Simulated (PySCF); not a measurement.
# C₄H₈F₂: a tour of settings

Which settings matter for C₄H₈F₂ (`CCCC(F)F`)?

Computed with PySCF 2.14.0, with density-fitted response routines of our own, on a single molecule, in the gas phase or a continuum. Atoms count from 0, in the outputs and in this text.

## Step 1: Starting geometry

14 atoms, charge 0, multiplicity 1; geometry from: GFN2-xTB.

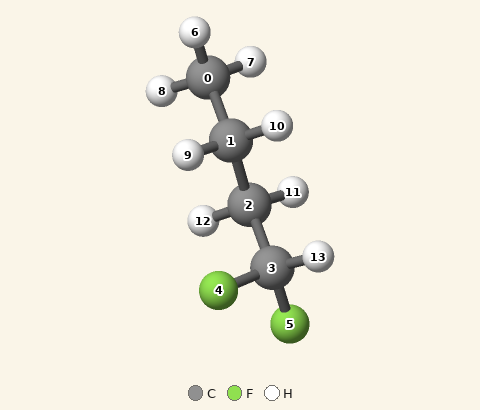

The starting geometry (carbon grey, fluorine green, hydrogen white), atoms numbered.

## Step 2: Nuclear shieldings: PBE0/pcSseg-1

Job settings and geometry (Å):

```
{"job": {"kind": "nmr", "xc": "PBE0", "basis": "pcSseg-1"}, "charge": 0, "multiplicity": 1}
C      1.858436     0.398588    -0.344167
C      0.448958     0.645240     0.177410
C     -0.390574    -0.629612     0.126896
C     -1.796700    -0.391940     0.646856
F     -2.464586     0.491378    -0.136945
F     -2.522850    -1.538691     0.618380
H      2.441127     1.315028    -0.309313
H      2.363230    -0.352693     0.258619
H      1.829015     0.050226    -1.373522
H     -0.036009     1.415185    -0.425236
H      0.497941     1.006054     1.207184
H      0.063743    -1.413782     0.734895
H     -0.465233    -0.989484    -0.901181
H     -1.827176    -0.005968     1.678045
```

With the program's defaults for keys left out, this is: GIAO PBE0/pcSseg-1 NMR shielding, non-relativistic, gas phase.

The run is started by

```sh
$ OMP_NUM_THREADS=1 python probes_run.py task.json out
```

This one command runs all jobs of the session in turn.

Log:

```text
coarse grid: 11480 points
cycle   1  E = -356.3819704577  dE =  5.569e-01  |g| = 6.992e-01  |ddm| = 3.035e+00
cycle   2  E = -356.3183009734  dE =  6.367e-02  |g| = 9.679e-01  |ddm| = 9.274e-01
cycle   3  E = -356.4689056282  dE = -1.506e-01  |g| = 5.864e-02  |ddm| = 5.380e-01
cycle   4  E = -356.4694490229  dE = -5.434e-04  |g| = 2.947e-02  |ddm| = 5.773e-02
cycle   5  E = -356.4696425190  dE = -1.935e-04  |g| = 4.271e-03  |ddm| = 2.509e-02
cycle   6  E = -356.4696463530  dE = -3.834e-06  |g| = 1.181e-03  |ddm| = 4.185e-03
final grid: 111016 points
cycle   7  E = -356.5199659226  dE = -4.029e-05  |g| = 7.991e-03  |ddm| = 2.179e-02
cycle   8  E = -356.5199585904  dE =  7.332e-06  |g| = 1.023e-02  |ddm| = 1.317e-02
cycle   9  E = -356.5199808224  dE = -2.223e-05  |g| = 8.522e-04  |ddm| = 7.092e-03
cycle  10  E = -356.5199809320  dE = -1.096e-07  |g| = 2.282e-04  |ddm| = 6.987e-04
cycle  11  E = -356.5199809399  dE = -7.955e-09  |g| = 5.541e-05  |ddm| = 1.478e-04
cycle  12  E = -356.5199809406  dE = -6.542e-10  |g| = 1.365e-05  |ddm| = 4.872e-05
converged SCF energy = -356.5199809406

GIAO shielding tensors (ppm)
atom      isotropic    diamagn.    paramagn.     s11        s22        s33       span
  0 C      170.553     246.191     -75.638    160.584    163.573    187.501     26.917
  1 C      165.643     248.899     -83.257    158.140    167.547    171.242     13.103
  2 C      144.945     250.736    -105.791    123.530    142.657    168.648     45.118
  3 C       62.733     239.930    -177.198     42.257     68.536     77.406     35.149
  4 F      312.323     473.432    -161.109    220.160    335.888    380.922    160.762
  5 F      303.568     469.969    -166.401    199.725    336.336    374.643    174.918
  6 H       30.363      28.479       1.884     25.743     27.603     37.742     11.999
  7 H       30.801      29.622       1.178     26.638     28.866     36.898     10.260
  8 H       30.728      29.805       0.923     26.463     28.971     36.750     10.286
  9 H       30.155      31.698      -1.542     24.803     30.484     35.179     10.376
 10 H       30.483      31.693      -1.210     25.691     29.851     35.907     10.216
 11 H       30.119      31.564      -1.445     25.990     30.178     34.188      8.198
 12 H       29.898      31.524      -1.625     26.436     29.979     33.280      6.843
 13 H       25.664      28.179      -2.515     23.498     24.910     28.584      5.086
```

Wall time 15 s (1 thread of Arm Neoverse V2, shared host).

Shifts follow as δ = σ(reference) − σ, with reference shieldings (ppm) from runs at the same level and on the same kind of geometry: 1H TMS 31.72, 13C TMS 186.9, 19F CFCl3 170.9. The references are single molecules in the gas phase, so shifts against H2O, NH3, PH3, H3PO4 or CFCl3 are not on the usual liquid scales and can be off by tens of ppm. Atoms listed in one row are averaged.

```
     atoms                          environment  σ (ppm)  δ (ppm)  δ scaled to CDCl3
        C3                 sp3 CH bonded to 2 F     62.7    124.2              119.3
        C2                              sp3 CH2    144.9     42.0               39.1
        C1                              sp3 CH2    165.6     21.3               18.9
        C0                        methyl carbon    170.6     16.4               14.1
       H13  hydrogen on an sp3 CH bonded to 2 F    25.66     6.05               5.81
  H11, H12               hydrogen on an sp3 CH2    30.01     1.71               1.72
   H9, H10               hydrogen on an sp3 CH2    30.32     1.40               1.42
H6, H7, H8          hydrogen on a methyl carbon    30.63     1.09               1.13
    F4, F5              fluorine of a CF2 group    307.9   -137.0                  –
```

The scaled column applies a straight-line fit of computed shieldings to shifts measured in CDCl3; 19F shifts take a fit of their own (root-mean-square error 0.16 ppm for H, 1.9 ppm for C).

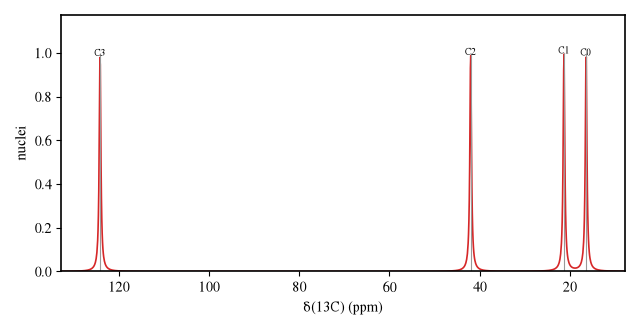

13C lines at the computed shifts, without couplings. Lines are broadened to a width of 0.43 ppm (Lorentzian).

The run also stored atomic charges by several schemes (e):

| atoms | Mulliken | IAO | Hirshfeld | ESP fit |
| --- | --- | --- | --- | --- |
| C0 | -0.26 | -0.42 | -0.11 | -0.37 |
| C1 | -0.31 | -0.25 | -0.07 | 0.31 |
| C2 | -0.29 | -0.29 | -0.09 | -0.27 |
| C3 | 0.53 | 0.45 | 0.15 | 0.38 |
| F4, F5 | -0.31 | -0.31 | -0.11 | -0.24 |

Hirshfeld charges:

C0 -0.11; C1 -0.07; C2 -0.09; C3 0.15; F4 -0.11; F5 -0.11; H6 0.04; H7 0.04; H8 0.04; H9 0.04; H10 0.04; H11 0.05; H12 0.04; H13 0.04

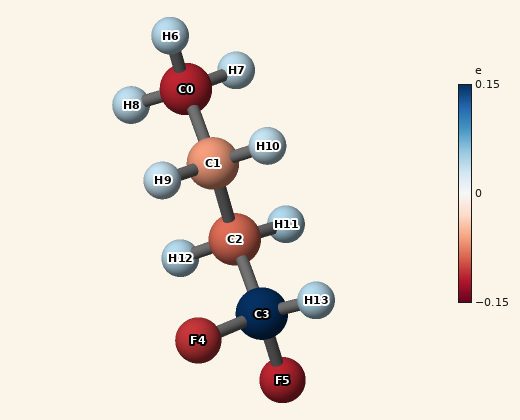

Hirshfeld charges, as colours on the atoms.

Mayer bond orders: C0–C1 1.06, C1–C2 1.02, C2–C3 1.03, C3–F4 0.95, C3–F5 0.95.

The fields below are evaluated on a grid from the run's orbitals.

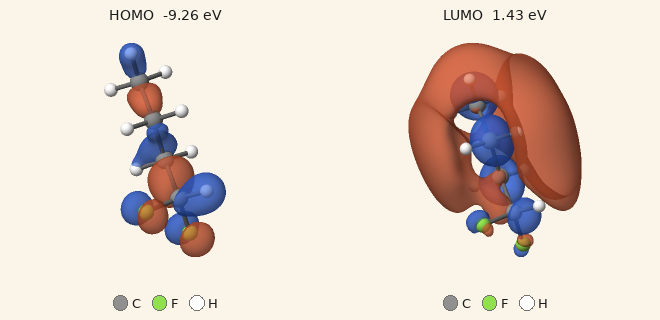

PBE0/pcSseg-1 orbitals near the gap, drawn at the value that encloses 70 % of each; the two colours are the two signs.

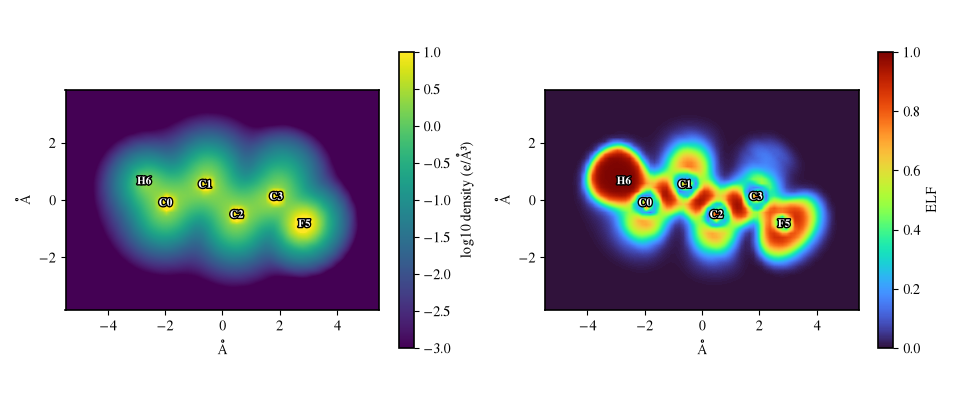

Density (left) and ELF (right) in a plane through or near 6 of the atoms.

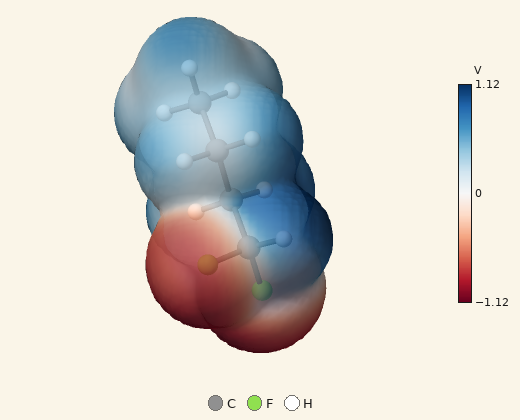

The potential that a unit positive charge feels on the 0.002 e/bohr³ surface, from -1.00 V near F5 to 1.12 V near H13.

## Step 3: Excited states and response: PBE0/def2-SVPD

Settings changed since step 2:

```diff
@@ -1,2 +1,2 @@
-{"job": {"kind": "nmr", "xc": "PBE0", "basis": "pcSseg-1"}, "charge": 0, "multiplicity": 1}
+{"job": {"kind": "uv", "xc": "PBE0", "basis": "def2-SVPD", "nstates": 6, "ntriplets": 2}, "charge": 0, "multiplicity": 1}
 C      1.858436     0.398588    -0.344167
```

With the program's defaults for keys left out, this is: TDDFT PBE0/def2-SVPD, vertical, gas phase, core orbitals frozen in the response.

Log:

```text
coarse grid: 11480 points
cycle   1  E = -356.1810307364  dE =  5.068e-01  |g| = 6.487e-01  |ddm| = 4.398e+00
cycle   2  E = -356.1215692709  dE =  5.946e-02  |g| = 8.968e-01  |ddm| = 1.410e+00
cycle   3  E = -356.2610983444  dE = -1.395e-01  |g| = 6.064e-02  |ddm| = 7.888e-01
cycle   4  E = -356.2616818002  dE = -5.835e-04  |g| = 2.786e-02  |ddm| = 8.769e-02
cycle   5  E = -356.2618592334  dE = -1.774e-04  |g| = 4.254e-03  |ddm| = 3.629e-02
cycle   6  E = -356.2618633816  dE = -4.148e-06  |g| = 1.009e-03  |ddm| = 9.350e-03
final grid: 111016 points
cycle   7  E = -356.3125262176  dE = -3.479e-05  |g| = 8.059e-03  |ddm| = 8.057e-02
cycle   8  E = -356.3125182336  dE =  7.984e-06  |g| = 1.037e-02  |ddm| = 1.862e-02
cycle   9  E = -356.3125413342  dE = -2.310e-05  |g| = 8.826e-04  |ddm| = 1.036e-02
cycle  10  E = -356.3125414702  dE = -1.361e-07  |g| = 1.948e-04  |ddm| = 1.010e-03
cycle  11  E = -356.3125414769  dE = -6.618e-09  |g| = 5.117e-05  |ddm| = 2.454e-04
cycle  12  E = -356.3125414774  dE = -5.550e-10  |g| = 1.631e-05  |ddm| = 8.837e-05
converged SCF energy = -356.3125414774

Static polarisability (au): isotropic 52.230, principal 47.436 49.755 59.500

Singlet excitations
state   eV       nm        f      main configurations
  1   8.9592    138.4   0.01674   H->L 0.91
  2   9.1490    135.5   0.00498   H-1->L 0.97
  3   9.3320    132.9   0.04299   H->L+1 0.80, H-2->L 0.10
  4   9.4701    130.9   0.01071   H-2->L 0.85
  5   9.6864    128.0   0.02076   H->L+2 0.92
  6   9.8037    126.5   0.04241   H-1->L+1 0.94

Triplet excitations (Tamm-Dancoff, eV): 8.7326 8.8718
```

Wall time 27 s (1 thread of Arm Neoverse V2, shared host).

Frontier orbitals and where they lie:

| orbital | eV | atoms |
| --- | --- | --- |
| HOMO−3 | -10.65 | C0 24 %, C1 22 %, F5 12 % |
| HOMO−2 | -9.96 | C1 25 %, C2 19 %, C0 18 % |
| HOMO−1 | -9.75 | C1 28 %, C0 16 %, H9 12 % |
| HOMO | -9.38 | F5 19 %, C3 18 %, C2 18 % |
| LUMO | 0.70 | C0 21 %, C1 14 %, C2 10 % |
| LUMO+1 | 1.16 | H13 20 %, C3 18 %, C0 11 % |
| LUMO+2 | 1.46 | H11 13 %, H10 12 %, C2 11 % |

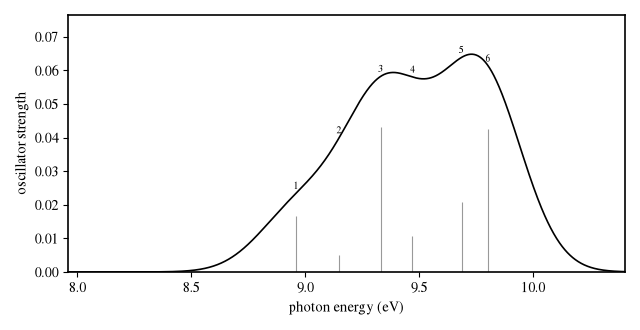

Absorption spectrum from the 6 singlet states computed; above the last one it falls off for lack of states. Lines are broadened to a width of 0.40 eV (Gaussian).

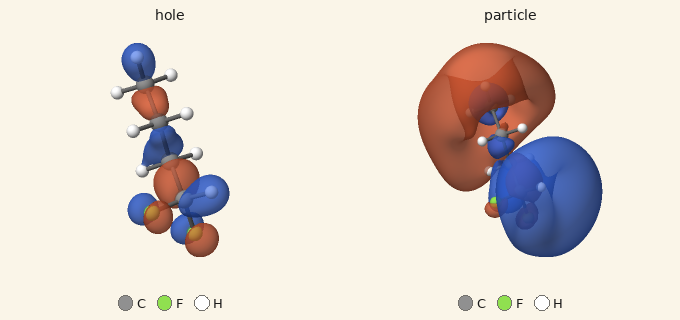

Leading natural transition orbitals of singlet state 3: the electron leaves the hole (left) for the particle orbital (right).

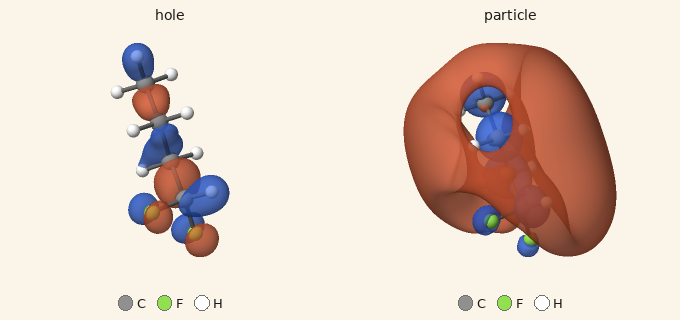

Leading natural transition orbitals of singlet state 1: the electron leaves the hole (left) for the particle orbital (right).

Further results of this job:

| property | computed |
| --- | --- |
| dipole moment (D) | 2.45 |
| polarisability (Å³) | 7.74 |
| HOMO–LUMO gap (eV) | 10.07 |
| −ε(HOMO) (eV) | 9.38 |

## Step 4: Excited states and response: PBE0/def2-SVPD

Settings changed since step 3:

```diff
@@ -1,2 +1,2 @@
-{"job": {"kind": "uv", "xc": "PBE0", "basis": "def2-SVPD", "nstates": 6, "ntriplets": 2}, "charge": 0, "multiplicity": 1}
+{"job": {"kind": "uv", "xc": "PBE0", "basis": "def2-SVPD", "nstates": 6, "ntriplets": 2, "tda": true, "scf": {"guess": "1e", "max_cycle": 99}}, "charge": 0, "multiplicity": 1}
 C      1.858436     0.398588    -0.344167
```

Level: TDA PBE0/def2-SVPD, vertical, gas phase, core orbitals frozen in the response.

Log:

```text
final grid: 111016 points
cycle   1  E = -152.4780416874  dE =  1.452e+02  |g| = 1.590e+01  |ddm| = 3.361e+02
cycle   2  E = -187.2903474686  dE = -3.481e+01  |g| = 1.513e+01  |ddm| = 3.432e+02
cycle   3  E = -287.7616861988  dE = -1.005e+02  |g| = 1.150e+01  |ddm| = 1.151e+02
cycle   4  E = -314.1842384929  dE = -2.642e+01  |g| = 8.703e+00  |ddm| = 1.058e+02
cycle   5  E = -343.7161163952  dE = -2.953e+01  |g| = 5.460e+00  |ddm| = 4.035e+01
cycle   6  E = -346.6248631721  dE = -2.909e+00  |g| = 5.089e+00  |ddm| = 2.186e+01
cycle   7  E = -355.6351352097  dE = -9.010e+00  |g| = 1.856e+00  |ddm| = 1.104e+01
cycle   8  E = -355.7761761304  dE = -1.410e-01  |g| = 1.423e+00  |ddm| = 3.091e+00
cycle   9  E = -356.1999014039  dE = -4.237e-01  |g| = 7.055e-01  |ddm| = 1.983e+00
cycle  10  E = -356.2921107355  dE = -9.221e-02  |g| = 2.704e-01  |ddm| = 8.212e-01
cycle  11  E = -356.3117953651  dE = -1.968e-02  |g| = 5.751e-02  |ddm| = 5.486e-01
cycle  12  E = -356.3124572226  dE = -6.619e-04  |g| = 1.891e-02  |ddm| = 1.057e-01
cycle  13  E = -356.3125355195  dE = -7.830e-05  |g| = 5.057e-03  |ddm| = 2.959e-02
cycle  14  E = -356.3125413629  dE = -5.843e-06  |g| = 7.192e-04  |ddm| = 7.583e-03
cycle  15  E = -356.3125414654  dE = -1.025e-07  |g| = 2.603e-04  |ddm| = 1.537e-03
cycle  16  E = -356.3125414747  dE = -9.250e-09  |g| = 1.241e-04  |ddm| = 3.250e-04
cycle  17  E = -356.3125414774  dE = -2.733e-09  |g| = 1.902e-05  |ddm| = 1.451e-04
cycle  18  E = -356.3125414775  dE = -7.401e-11  |g| = 5.335e-06  |ddm| = 3.221e-05
converged SCF energy = -356.3125414775

Static polarisability (au): isotropic 52.230, principal 47.436 49.755 59.500

Singlet excitations
state   eV       nm        f      main configurations
  1   8.9696    138.2   0.01787   H->L 0.91
  2   9.1541    135.4   0.00526   H-1->L 0.97
  3   9.3428    132.7   0.04637   H->L+1 0.81, H-2->L 0.09
  4   9.4844    130.7   0.01124   H-2->L 0.86
  5   9.6937    127.9   0.02140   H->L+2 0.92
  6   9.8096    126.4   0.04319   H-1->L+1 0.94

Triplet excitations (Tamm-Dancoff, eV): 8.7326 8.8718
```

Run time: 27 s. Hardware: 1 thread of Arm Neoverse V2, shared host.

Despite a poor start guess, the SCF converged in 18 cycles.

In short: HOMO -9.38 eV, LUMO 0.70 eV; lowest singlet 8.97 eV.

[end of part 1 of 2]
